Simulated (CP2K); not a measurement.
**C2H6AlNO (SMILES C#[N+][AlH2-][O]C) at PM6**

What is the energy change on altering one bond length of C2H6AlNO at PM6? Input form: an ASE script.

Program for the calculation: CP2K 2026.2.

5 further runs of the same task are left out: 1 that didn't finish, 4 set aside as unsound or not needed.

**1. The structure to begin with**

C2H6AlNO: 11 atoms, total charge 0, spin state singlet. SMILES: `C#[N+][AlH2-][O]C`. Geometry: a GFN2-xTB relaxation, a rough one for these elements and not checked as a minimum. This is one conformer, not always the lowest.

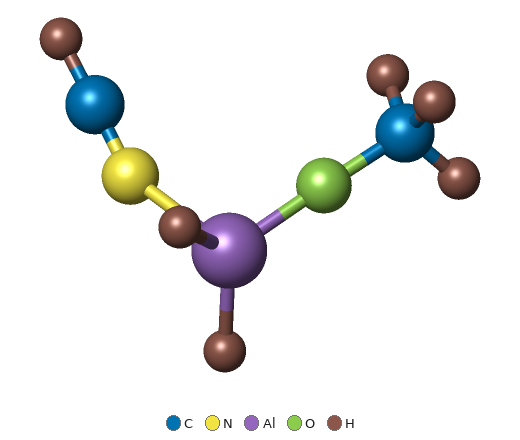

The structure, seen from a chosen angle (carbon blue, nitrogen yellow, aluminium purple, oxygen green, hydrogen brown).

**2. Energy and gradient at PM6**

molecule.xyz

```xyz
11

C     -0.475510     1.531780     2.113770
N     -0.535590     0.422170     1.860520
Al     0.230180    -1.149540     0.809050
O      0.136100    -0.498290    -0.713620
C      0.062180     0.011730    -2.005950
H     -0.429680     2.560030     2.364740
H      1.609080    -1.019140     1.513230
H     -0.722380    -2.312830     1.131510
H     -0.402020     1.003350    -1.996610
H     -0.536060    -0.647450    -2.640360
H      1.063700     0.098190    -2.436280
```

job.py

```python
import numpy as np
from ase.io import read
from ase.calculators.cp2k import CP2K

atoms = read("molecule.xyz")
atoms.set_cell([12.3, 14.9, 15.0])
atoms.center()
inp = """
&FORCE_EVAL
  METHOD QS
  &DFT
    &QS
      METHOD PM6
      EPS_DEFAULT 1.0E-10
      &SE
        &COULOMB
          CUTOFF [angstrom] 50
          RC_RANGE [angstrom] 0
        &END COULOMB
        &EXCHANGE
          CUTOFF [angstrom] 50
          RC_RANGE [angstrom] 0
        &END EXCHANGE
      &END SE
    &END QS
    &POISSON
      PERIODIC NONE
      POISSON_SOLVER ANALYTIC
    &END POISSON
    &SCF
      SCF_GUESS ATOMIC
      EPS_SCF 1.0E-06
      MAX_SCF 80
      ADDED_MOS 2
      &DIAGONALIZATION
        ALGORITHM STANDARD
      &END DIAGONALIZATION
      &MIXING
        METHOD DIRECT_P_MIXING
        ALPHA 0.4
      &END MIXING
    &END SCF
    &PRINT
      &MOMENTS
        PERIODIC F
        REFERENCE COM
        MAX_MOMENT 1
      &END MOMENTS
      &MO ON
        ENERGIES T
        OCCUPATION_NUMBERS T
        NDIGITS 6
        &EACH
          QS_SCF 0
        &END EACH
        ADD_LAST NUMERIC
      &END MO
      &HIRSHFELD OFF
      &END HIRSHFELD
    &END PRINT
  &END DFT
  &SUBSYS
  &END SUBSYS
&END FORCE_EVAL
"""
calc = CP2K(command="cp2k.psmp -s", label="run", inp=inp, basis_set=None, basis_set_file=None, potential_file=None, pseudo_potential=None, xc=None, cutoff=None, max_scf=None, charge=None, uks=False,
            force_eval_method=None, print_level="LOW", poisson_solver=None, stress_tensor=False)
atoms.calc = calc
e = atoms.get_potential_energy()
f = atoms.get_forces()
print(f"energy = {e:.6f} eV")
print("forces (eV/angstrom):")
for s, v in zip(atoms.get_chemical_symbols(), f):
    print(f"{s:2s} {v[0]:10.5f} {v[1]:10.5f} {v[2]:10.5f}")
```

Command:

```bash
$ OMP_NUM_THREADS=1 python job.py
```

Output:

```text
energy = -845.407438 eV
forces (eV/angstrom):
C     0.03466    1.37297    0.34091
N    -0.01866   -0.94182   -0.30942
Al    0.28752   -1.20972    2.33794
O    -0.21911    1.86538   -4.02548
C    -0.00628   -0.29284    0.76716
H    -0.08519   -0.08027    0.02202
H     0.52878    0.13281    0.14177
H    -0.57777   -0.51228    0.05111
H    -0.07141    0.06053    0.31746
H    -0.13015   -0.28643    0.14458
H     0.25762   -0.10834    0.21194
```

run.out, shortened:

```text
CP2K| version string:                                       CP2K version 2026.2
[...]
 GLOBAL| Method name                                                        CP2K
[...]
 GLOBAL| Run type                                                   ENERGY_FORCE
[...]
 *** WARNING in qs_kind_types.F:2264 :: Information provided in the input ***
 *** file regarding BASIS for KIND <C> will be ignored!                   ***
 *** WARNING in qs_kind_types.F:2264 :: Information provided in the input ***
 *** file regarding BASIS for KIND <N> will be ignored!                   ***
 *** WARNING in qs_kind_types.F:2264 :: Information provided in the input ***
 *** file regarding BASIS for KIND <Al> will be ignored!                  ***
 *** WARNING in qs_kind_types.F:2264 :: Information provided in the input ***
 *** file regarding BASIS for KIND <O> will be ignored!                   ***
 *** WARNING in qs_kind_types.F:2264 :: Information provided in the input ***
[... 55 lines left out ...]
  Step     Update method      Time    Convergence         Total energy    Change
[...]
  *** SCF run converged in    16 steps ***
[...]
 SE_DIPOLE| Moment [Debye]          1.03608785      -4.72985299      -1.67894097
 SE_DIPOLE| Derivative [a.u.]       0.00000000       0.00000000       0.00000000
 ENERGY| Total FORCE_EVAL ( QS ) energy [hartree]            -31.068153027564733
[...]
```

It took 1.5 s on 1 thread of Arm Neoverse N1, shared host; peak memory 0.14 GiB.

**3. The distorted shape, same level**

molecule.xyz

```xyz
11

C     -0.398915     1.374573     2.008599
N     -0.458995     0.264963     1.755349
Al     0.230180    -1.149540     0.809050
O      0.136100    -0.498290    -0.713620
C      0.062180     0.011730    -2.005950
H     -0.353085     2.402823     2.259569
H      1.609080    -1.019140     1.513230
H     -0.722380    -2.312830     1.131510
H     -0.402020     1.003350    -1.996610
H     -0.536060    -0.647450    -2.640360
H      1.063700     0.098190    -2.436280
```

job.py

```python
import numpy as np
from ase.io import read
from ase.calculators.cp2k import CP2K

atoms = read("molecule.xyz")
atoms.set_cell([12.3, 14.7, 14.9])
atoms.center()
inp = """
&FORCE_EVAL
   METHOD Quickstep
   &DFT
      &QS
         METHOD PM6
         EPS_DEFAULT 1.0E-10
         &SE
            &COULOMB
               CUTOFF [angstrom] 50
               RC_RANGE [angstrom] 0
            &END COULOMB
            &EXCHANGE
               CUTOFF [angstrom] 50
               RC_RANGE [angstrom] 0
            &END EXCHANGE
         &END SE
      &END QS
      # isolated system
      &POISSON
         PERIODIC NONE
         POISSON_SOLVER ANALYTIC
      &END POISSON
      # self-consistent field
      &SCF
         SCF_GUESS ATOMIC
         EPS_SCF 1.0E-06
         MAX_SCF 80
         ADDED_MOS 2
         &DIAGONALIZATION
            ALGORITHM STANDARD
         &END DIAGONALIZATION
         &MIXING
            METHOD DIRECT_P_MIXING
            ALPHA 0.4
         &END MIXING
      &END SCF
      &PRINT
         &MOMENTS
            PERIODIC F
            REFERENCE COM
            MAX_MOMENT 1
         &END MOMENTS
         &MO ON
            ENERGIES T
            OCCUPATION_NUMBERS T
            NDIGITS 6
            &EACH
               QS_SCF 0
            &END EACH
            ADD_LAST NUMERIC
         &END MO
         &HIRSHFELD OFF
         &END HIRSHFELD
      &END PRINT
   &END DFT
   &SUBSYS
   &END SUBSYS
&END FORCE_EVAL
"""
cp2k = CP2K(command="cp2k.psmp -s", label="gas", inp=inp, basis_set=None, basis_set_file=None, potential_file=None, pseudo_potential=None, xc=None, cutoff=None, max_scf=None, charge=None, uks=False,
            force_eval_method=None, print_level="LOW", poisson_solver=None, stress_tensor=False)
atoms.calc = cp2k
e = atoms.get_potential_energy()
f = atoms.get_forces()
print(f"energy = {e:.6f} eV")
print("forces (eV/angstrom):")
for s, v in zip(atoms.get_chemical_symbols(), f):
    print(f"{s:2s} {v[0]:10.5f} {v[1]:10.5f} {v[2]:10.5f}")
```

Command:

```bash
$ OMP_NUM_THREADS=1 python job.py
```

Output:

```text
energy = -845.074783 eV
forces (eV/angstrom):
C    -0.02355    1.60423    0.42252
N    -1.04318    1.37292    1.10040
Al    0.99004   -3.47298    1.40837
O    -0.23098    2.07392   -4.52753
C     0.02668   -0.35669    0.77773
H    -0.11490   -0.07613    0.05168
H     0.83371   -0.04251    0.14356
H    -0.49334   -0.77020   -0.04046
H    -0.07104    0.05709    0.32186
H    -0.12819   -0.28289    0.13856
H     0.25475   -0.10677    0.20330
```

gas.out, shortened:

```text
CP2K| version string:                                       CP2K version 2026.2
[...]
 GLOBAL| Method name                                                        CP2K
[...]
 GLOBAL| Run type                                                   ENERGY_FORCE
[...]
 *** WARNING in qs_kind_types.F:2264 :: Information provided in the input ***
 *** file regarding BASIS for KIND <C> will be ignored!                   ***
 *** WARNING in qs_kind_types.F:2264 :: Information provided in the input ***
 *** file regarding BASIS for KIND <N> will be ignored!                   ***
 *** WARNING in qs_kind_types.F:2264 :: Information provided in the input ***
 *** file regarding BASIS for KIND <Al> will be ignored!                  ***
 *** WARNING in qs_kind_types.F:2264 :: Information provided in the input ***
 *** file regarding BASIS for KIND <O> will be ignored!                   ***
 *** WARNING in qs_kind_types.F:2264 :: Information provided in the input ***
[... 55 lines left out ...]
  Step     Update method      Time    Convergence         Total energy    Change
[...]
  *** SCF run converged in    15 steps ***
[...]
 SE_DIPOLE| Moment [Debye]          1.15985444      -5.00111720      -1.97308501
 SE_DIPOLE| Derivative [a.u.]       0.00000000       0.00000000       0.00000000
 ENERGY| Total FORCE_EVAL ( QS ) energy [hartree]            -31.055928204704543
[...]
```

It took 1.5 s on 1 thread of Arm Neoverse N1, shared host; peak memory 0.14 GiB.

**4. Summary of results**

Level: PM6.

| quantity | value |
| --- | --- |
| first shape: total energy | -31.06815 Eh |
| first shape: dipole moment | 5.12 D |
| first shape: HOMO energy | -9.28 eV |
| first shape: LUMO energy | -0.08 eV |
| first shape: HOMO–LUMO gap | 9.20 eV |
| first shape: heat of formation | 44.4 kcal/mol |
| distorted shape: total energy | -31.05593 Eh |
| distorted shape: dipole moment | 5.50 D |
| distorted shape: HOMO energy | -9.22 eV |
| distorted shape: LUMO energy | -0.33 eV |
| distorted shape: HOMO–LUMO gap | 8.89 eV |
| distorted shape: heat of formation | 52.1 kcal/mol |
| energy change with the N2–Al3 bond shortened from 2.040 to 1.836 Å | 0.333 eV |

**Reading.** With the N2–Al3 bond shortened from 2.040 to 1.836 Å the energy rises by 0.33 eV (7.7 kcal/mol). The first shape isn't relaxed at this level, so the change isn't measured from a minimum.
